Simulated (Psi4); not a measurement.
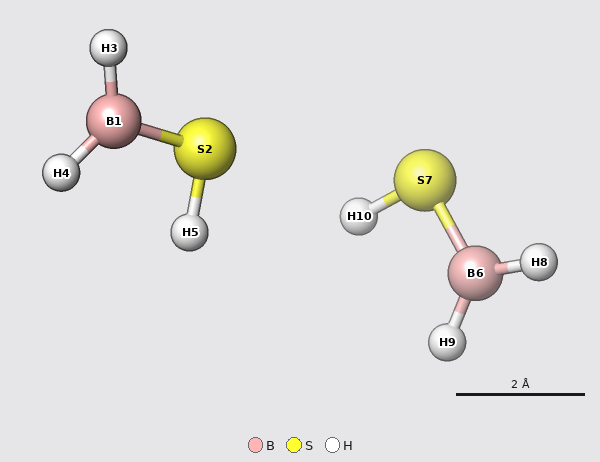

**Figure 1.** The structure as given in the input (ball-and-stick view, seen at a tilt; atoms are numbered from 1 in the order of the input).

**Interaction calculation of B2H6S2 (part 1 of 2)**

- system: B2H6S2, SMILES BS.BS
- method: SAPT0/jun-cc-pVTZ, RHF (Psi4 1.11)

**The input (job.in)**
```
memory 1600 MB

molecule molecule1 {
  0 1
  B     -0.402080    -0.406260     0.096380
  S      0.151720     1.251640    -0.146020
  H     -1.572880    -0.541660     0.272480
  H      0.357120    -1.322860     0.082480
  H      1.466120     1.019140    -0.305320
  --
  0 1
  B      2.408450     5.929860    -0.379890
  S      0.992890     5.539460    -1.358590
  H      2.202630     6.592530     0.588940
  H      3.495310     5.548680    -0.680170
  H      1.588930     4.814090    -2.320700
  symmetry c1
  no_reorient
  no_com
}

set {
  basis jun-cc-pVTZ
  scf_type df
  freeze_core true
}

e = energy('sapt0')
print_variables()
```

Machine: 1 thread of AMD EPYC (Zen 3), 24 GiB of memory available, shared host.

Launch command:
```bash
psi4 -i job.in -o job.out -n 1
```

**The program's output**
```
Psi4 1.11 release

   => Loading Basis Set <=

    Name: JUN-CC-PVTZ
    Role: ORBITAL
    Keyword: BASIS

   => Loading Basis Set <=

    Name: JUN-CC-PVTZ
    Role: ORBITAL
    Keyword: BASIS

  //>>>>>>>>>>>>>>>>>>>>>>>>>>>>>>>>>>>//
  //              Dimer HF             //
  //<<<<<<<<<<<<<<<<<<<<<<<<<<<<<<<<<<<//

   => Loading Basis Set <=

    Name: JUN-CC-PVTZ
    Role: ORBITAL
    Keyword: BASIS

         ---------------------------------------------------------
                                   SCF
                              RHF Reference
                        1 Threads,   1525 MiB Core
         ---------------------------------------------------------

  ==> Geometry <==

    Molecular point group: c1
    Full point group: C1

    Geometry (in Angstrom), charge = 0, multiplicity = 1:

       Center              X                  Y                   Z               Mass
    ------------   -----------------  -----------------  -----------------  -----------------
         B           -0.402080000000    -0.406260000000     0.096380000000    11.009305360000
         S            0.151720000000     1.251640000000    -0.146020000000    31.972071174400
         H           -1.572880000000    -0.541660000000     0.272480000000     1.007825032230
         H            0.357120000000    -1.322860000000     0.082480000000     1.007825032230
         H            1.466120000000     1.019140000000    -0.305320000000     1.007825032230
         B            2.408450000000     5.929860000000    -0.379890000000    11.009305360000
         S            0.992890000000     5.539460000000    -1.358590000000    31.972071174400
         H            2.202630000000     6.592530000000     0.588940000000     1.007825032230
         H            3.495310000000     5.548680000000    -0.680170000000     1.007825032230
         H            1.588930000000     4.814090000000    -2.320700000000     1.007825032230

  Running in c1 symmetry.

  Rotational constants: A =      0.42999  B =      0.01004  C =      0.00989 [cm^-1]
  Rotational constants: A =  12890.66375  B =    300.96557  C =    296.43063 [MHz]
  Nuclear repulsion =  145.131442720017048

  Charge       = 0
  Multiplicity = 1
  Electrons    = 48
  Nalpha       = 24
  Nbeta        = 24

  ==> Algorithm <==

  SCF Algorithm Type is DF.
  DIIS enabled.
  MOM disabled.
  Fractional occupation disabled.
  Guess Type is SAD.
  Energy threshold   = 1.00e-08
  Density threshold  = 1.00e-08
  Integral threshold = 1.00e-12

  ==> Primary Basis <==

  Basis Set: JUN-CC-PVTZ
    Blend: JUN-CC-PVTZ
    Number of shells: 92
    Number of basis functions: 248
    Number of Cartesian functions: 278
    Spherical Harmonics?: true
    Max angular momentum: 3

   => Loading Basis Set <=

    Name: (JUN-CC-PVTZ AUX)
    Role: JKFIT
    Keyword: DF_BASIS_SCF

  ==> Integral Setup <==

  DFHelper Memory: AOs need 0.265 GiB; user supplied 1.118 GiB.
  SCF_SUBTYPE=INCORE selected. In-core MEM_DF algorithm will be used.
  Using in-core AOs.

  ==> MemDFJK: Density-Fitted J/K Matrices <==

    J tasked:                   Yes
    K tasked:                   Yes
    wK tasked:                   No
    Memory [MiB]:              1144
    Algorithm:                 Core
    Schwarz Cutoff:           1E-12
    Mask sparsity (%):      15.5502
    Fitting Condition:        1E-10

   => Auxiliary Basis Set <=

  Basis Set: (JUN-CC-PVTZ AUX)
    Blend: JUN-CC-PVTZ-JKFIT
    Number of shells: 200
    Number of basis functions: 644
    Number of Cartesian functions: 772
    Spherical Harmonics?: true
    Max angular momentum: 4

  Minimum eigenvalue in the overlap matrix is 3.1678169553E-04.
  Reciprocal condition number of the overlap matrix is 4.4454188730E-05.
    Using symmetric orthogonalization.

  ==> Pre-Iterations <==

  SCF Guess: Superposition of Atomic Densities via on-the-fly atomic UHF (no occupation information).

   -------------------------
    Irrep   Nso     Nmo
   -------------------------
     A        248     248
   -------------------------
    Total     248     248
   -------------------------

  ==> Iterations <==

                           Total Energy        Delta E     RMS |[F,P]|

   @DF-RHF iter SAD:  -846.81028891552853   -8.46810e+02   0.00000e+00
   @DF-RHF iter   1:  -847.92443053511681   -1.11414e+00   1.20820e-03 DIIS/ADIIS
   @DF-RHF iter   2:  -847.99125662292829   -6.68261e-02   4.33437e-04 DIIS/ADIIS
   @DF-RHF iter   3:  -847.99996100736359   -8.70438e-03   1.27760e-04 DIIS/ADIIS
   @DF-RHF iter   4:  -848.00169290576025   -1.73190e-03   3.85047e-05 DIIS
   @DF-RHF iter   5:  -848.00186000687438   -1.67101e-04   1.23712e-05 DIIS
   @DF-RHF iter   6:  -848.00188055561034   -2.05487e-05   4.59556e-06 DIIS
   @DF-RHF iter   7:  -848.00188306606458   -2.51045e-06   1.10597e-06 DIIS
   @DF-RHF iter   8:  -848.00188325366139   -1.87597e-07   2.71997e-07 DIIS
   @DF-RHF iter   9:  -848.00188326322063   -9.55924e-09   5.80250e-08 DIIS
   @DF-RHF iter  10:  -848.00188326362797   -4.07340e-10   1.55767e-08 DIIS
   @DF-RHF iter  11:  -848.00188326365617   -2.81943e-11   3.46246e-09 DIIS
  Energy and wave function converged.

  ==> Post-Iterations <==

    Orbital Energies [Eh]
    ---------------------

    Doubly Occupied:

       1A    -91.963822     2A    -91.963237     3A     -8.968171
       4A     -8.967584     5A     -7.628106     6A     -7.627854
       7A     -6.649383     8A     -6.648801     9A     -6.648261
      10A     -6.648000    11A     -6.647680    12A     -6.647424
      13A     -0.994008    14A     -0.993094    15A     -0.688575
      16A     -0.688018    17A     -0.577422    18A     -0.576897
      19A     -0.500257    20A     -0.499594    21A     -0.454552
      22A     -0.452593    23A     -0.405542    24A     -0.404123

    Virtual:

      25A      0.038035    26A      0.040082    27A      0.045135
      28A      0.046527    29A      0.048893    30A      0.050796
      31A      0.056547    32A      0.070153    33A      0.089837
      34A      0.099804    35A      0.102886    36A      0.110310
      37A      0.122030    38A      0.127927    39A      0.139434
      40A      0.141659    41A      0.155004    42A      0.159842
      43A      0.176260    44A      0.179380    45A      0.184763
      46A      0.195667    47A      0.201409    48A      0.214315
      49A      0.216899    50A      0.225945    51A      0.242975
      52A      0.243807    53A      0.255329    54A      0.260573
      55A      0.280785    56A      0.289221    57A      0.298905
      58A      0.305152    59A      0.309010    60A      0.315168
      61A      0.329159    62A      0.339817    63A      0.348647
      64A      0.351093    65A      0.357180    66A      0.375810
      67A      0.378607    68A      0.396171    69A      0.401871
      70A      0.406233    71A      0.414386    72A      0.416744
      73A      0.438474    74A      0.461287    75A      0.498761
      76A      0.514156    77A      0.547242    78A      0.552440
      79A      0.581960    80A      0.600317    81A      0.613337
      82A      0.623788    83A      0.638367    84A      0.647682
      85A      0.651498    86A      0.655089    87A      0.662503
      88A      0.679307    89A      0.687095    90A      0.698144
      91A      0.709521    92A      0.716720    93A      0.726774
      94A      0.755941    95A      0.771144    96A      0.797499
      97A      0.816351    98A      0.820428    99A      0.857047
     100A      0.858767   101A      0.884320   102A      0.888405
     103A      0.934565   104A      0.937336   105A      0.959957
     106A      0.969204   107A      0.975279   108A      0.988543
     109A      1.046400   110A      1.062585   111A      1.089448
     112A      1.113943   113A      1.122293   114A      1.127399
     115A      1.152317   116A      1.159927   117A      1.209616
     118A      1.215516   119A      1.238805   120A      1.251279
     121A      1.310196   122A      1.323063   123A      1.423287
     124A      1.428018   125A      1.469241   126A      1.479372
     127A      1.525381   128A      1.532109   129A      1.629644
     130A      1.646937   131A      1.679358   132A      1.691367
     133A      1.747772   134A      1.759382   135A      1.873195
     136A      1.891095   137A      1.896043   138A      1.902992
     139A      1.913233   140A      1.917493   141A      1.929576
     142A      1.950633   143A      1.962848   144A      1.975899
     145A      2.010849   146A      2.018980   147A      2.019572
     148A      2.034722   149A      2.095564   150A      2.100123
     151A      2.102384   152A      2.111972   153A      2.117305
     154A      2.117965   155A      2.124345   156A      2.137317
     157A      2.142872   158A      2.146721   159A      2.190877
     160A      2.205415   161A      2.236989   162A      2.242114
     163A      2.289847   164A      2.293733   165A      2.302357
     166A      2.313071   167A      2.331364   168A      2.333879
     169A      2.380478   170A      2.386316   171A      2.402950
     172A      2.404943   173A      2.422885   174A      2.451008
     175A      2.474052   176A      2.477155   177A      2.501549
     178A      2.503215   179A      2.767039   180A      2.770981
     181A      2.814164   182A      2.818098   183A      2.920985
     184A      2.931217   185A      2.965544   186A      2.977454
     187A      2.998597   188A      3.000197   189A      3.058341
     190A      3.066259   191A      3.359549   192A      3.365484
     193A      3.419451   194A      3.423081   195A      3.452037
     196A      3.460301   197A      3.572504   198A      3.573625
     199A      3.693250   200A      3.693863   201A      3.697383
     202A      3.702195   203A      3.852126   204A      3.853512
     205A      3.906476   206A      3.907966   207A      3.990392
     208A      3.992124   209A      4.015932   210A      4.051091
     211A      4.179654   212A      4.185966   213A      4.210698
     214A      4.213019   215A      4.246155   216A      4.250852
     217A      4.264131   218A      4.266535   219A      4.311120
     220A      4.317193   221A      4.393465   222A      4.398098
     223A      4.436093   224A      4.455144   225A      4.503513
     226A      4.505936   227A      4.556577   228A      4.557980
     229A      4.733052   230A      4.734382   231A      4.735011
     232A      4.737307   233A      4.771292   234A      4.777525
     235A      4.877592   236A      4.888021   237A      4.989163
     238A      4.993288   239A      5.012248   240A      5.012834
     241A      5.270890   242A      5.276922   243A      5.567256
     244A      5.570654   245A      6.244937   246A      6.273316
     247A      9.494120   248A      9.551571

    Final Occupation by Irrep:
              A
    DOCC [    24 ]
    NA   [    24 ]
    NB   [    24 ]

  @DF-RHF Final Energy:  -848.00188326365617

   => Energetics <=

    Nuclear Repulsion Energy =            145.1314427200170485
    One-Electron Energy =               -1457.7806588426487906
    Two-Electron Energy =                 464.6473328589756306
    Total Energy =                       -848.0018832636560546

Computation Completed

Properties will be evaluated at   0.000000,   0.000000,   0.000000 [a0]

Properties computed using the SCF density matrix

 Multipole Moments:

 ------------------------------------------------------------------------------------
     Multipole            Electronic (a.u.)      Nuclear  (a.u.)        Total (a.u.)
 ------------------------------------------------------------------------------------

 L = 1.  Multiply by 2.5417464519 to convert [e a0] to [Debye]
 Dipole X            :        -67.2861193           67.8087402            0.5226209
 Dipole Y            :       -288.2880341          287.9668983           -0.3211359
 Dipole Z            :         52.4273280          -52.6356756           -0.2083476
 Magnitude           :                                                    0.6478191

 ------------------------------------------------------------------------------------

	total time  =          7 seconds =       0.12 minutes

  //>>>>>>>>>>>>>>>>>>>>>>>>>>>>>>>>>>>//
  //            Monomer A HF           //
  //<<<<<<<<<<<<<<<<<<<<<<<<<<<<<<<<<<<//

  ==> Geometry <==

    Molecular point group: c1
    Full point group: C1

    Geometry (in Angstrom), charge = 0, multiplicity = 1:

       Center              X                  Y                   Z               Mass
    ------------   -----------------  -----------------  -----------------  -----------------
         B           -0.402080000000    -0.406260000000     0.096380000000    11.009305360000
         S            0.151720000000     1.251640000000    -0.146020000000    31.972071174400
         H           -1.572880000000    -0.541660000000     0.272480000000     1.007825032230
         H            0.357120000000    -1.322860000000     0.082480000000     1.007825032230
         H            1.466120000000     1.019140000000    -0.305320000000     1.007825032230
      Gh(B)           2.408450000000     5.929860000000    -0.379890000000    11.009305360000
      Gh(S)           0.992890000000     5.539460000000    -1.358590000000    31.972071174400
      Gh(H)           2.202630000000     6.592530000000     0.588940000000     1.007825032230
      Gh(H)           3.495310000000     5.548680000000    -0.680170000000     1.007825032230
      Gh(H)           1.588930000000     4.814090000000    -2.320700000000     1.007825032230

  Running in c1 symmetry.

  Rotational constants: A =      0.42999  B =      0.01004  C =      0.00989 [cm^-1]
  Rotational constants: A =  12890.66375  B =    300.96557  C =    296.43063 [MHz]
  Nuclear repulsion =   43.070548964180006

  Charge       = 0
  Multiplicity = 1
  Electrons    = 24
  Nalpha       = 12
  Nbeta        = 12

  ==> Iterations <==

                           Total Energy        Delta E     RMS |[F,P]|

   @DF-RHF iter SAD:  -423.40338604128743   -4.23403e+02   0.00000e+00
   @DF-RHF iter   1:  -423.96244947129719   -5.59063e-01   8.52900e-04 DIIS/ADIIS
   @DF-RHF iter   2:  -423.99590547221197   -3.34560e-02   3.03754e-04 DIIS/ADIIS
   @DF-RHF iter   3:  -424.00020193833313   -4.29647e-03   8.97700e-05 DIIS
   @DF-RHF iter   4:  -424.00106853389843   -8.66596e-04   2.67860e-05 DIIS
   @DF-RHF iter   5:  -424.00115023379090   -8.16999e-05   8.57960e-06 DIIS
   @DF-RHF iter   6:  -424.00116023559769   -1.00018e-05   3.16549e-06 DIIS
   @DF-RHF iter   7:  -424.00116144302302   -1.20743e-06   7.52386e-07 DIIS
   @DF-RHF iter   8:  -424.00116152973527   -8.67122e-08   1.83194e-07 DIIS
   @DF-RHF iter   9:  -424.00116153419833   -4.46306e-09   3.29027e-08 DIIS
   @DF-RHF iter  10:  -424.00116153434999   -1.51658e-10   5.75518e-09 DIIS
  Energy and wave function converged.

  ==> Post-Iterations <==

    Final Occupation by Irrep:
              A
    DOCC [    12 ]
    NA   [    12 ]
    NB   [    12 ]

  @DF-RHF Final Energy:  -424.00116153434999

   => Energetics <=

    Nuclear Repulsion Energy =             43.0705489641800057
    One-Electron Energy =                -669.8814452119100906
    Two-Electron Energy =                 202.8097347133800952
    Total Energy =                       -424.0011615343499898

Computation Completed

Properties will be evaluated at   0.000000,   0.000000,   0.000000 [a0]

Properties computed using the SCF density matrix

 Multipole Moments:

 ------------------------------------------------------------------------------------
     Multipole            Electronic (a.u.)      Nuclear  (a.u.)        Total (a.u.)
 ------------------------------------------------------------------------------------

 L = 1.  Multiply by 2.5417464519 to convert [e a0] to [Debye]
 Dipole X            :         -0.9513100            1.2613544            0.3100444
 Dipole Y            :        -32.5753947           32.4079716           -0.1674232
 Dipole Z            :          3.3842014           -3.4105399           -0.0263385
 Magnitude           :                                                    0.3533437

 ------------------------------------------------------------------------------------

	total time  =          5 seconds =       0.08 minutes

  //>>>>>>>>>>>>>>>>>>>>>>>>>>>>>>>>>>>//
  //            Monomer B HF           //
  //<<<<<<<<<<<<<<<<<<<<<<<<<<<<<<<<<<<//

  ==> Geometry <==

    Molecular point group: c1
    Full point group: C1

    Geometry (in Angstrom), charge = 0, multiplicity = 1:
```

The Psi4 run behind this (10 atoms in its input) needed 32 s (wall time) on one thread of AMD EPYC 7B13 (Zen 3). The machine was shared, so the time is rough.
